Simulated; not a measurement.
# The band structure of Cl-SnSn-Cl chair bilayer

Cl-SnSn-Cl chair bilayer, with a = 4.858 Å in the plane. The plot shows bands computed with PBE and spin–orbit coupling (a plane-wave cutoff of 420 eV and 12 × 12 × 1 k-points). Zero is the top of the valence band.

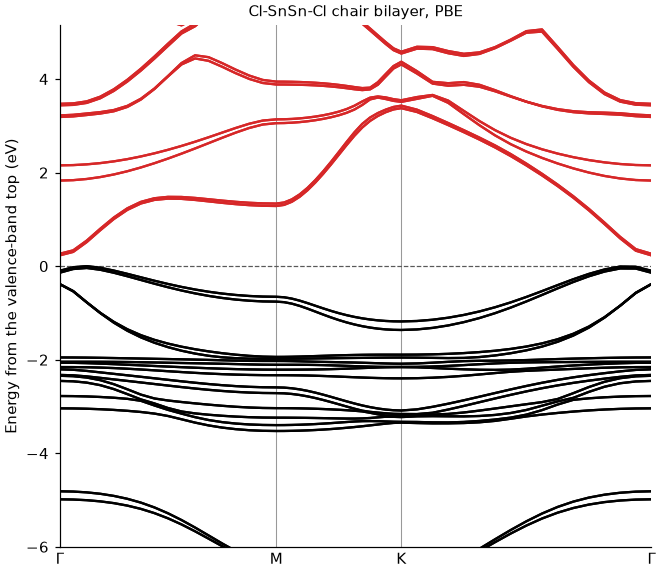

Along this path the valence-band top lies between Γ and M (about 12 % of the way from Γ) and the conduction-band bottom at Γ. That makes an indirect gap of 0.23 eV. Vertical transitions start at 0.33 eV, between Γ and M (about 6 % of the way from Γ). Another maximum, between Γ and K (about 12 % of the way from Γ), lies only 9 meV lower. The top valence bands (14 of them) reach down to −3.5 eV. Gaps from PBE tend to fall short of measured ones, often by a third or more.

| point | highest filled (eV) | lowest empty (eV) | difference (eV) |
| --- | --- | --- | --- |
| Γ | −0.10 | 0.23 | 0.33 |
| M | −0.66 | 1.29 | 1.94 |
| K | −1.18 | 3.38 | 4.56 |

Run time: 8.3 min on 4 threads of Arm Neoverse V1, shared host (SCF and bands, PBE, spin-orbit, SnCl, 8 atoms, k-mesh 12×12×1, cutoff 420 eV).
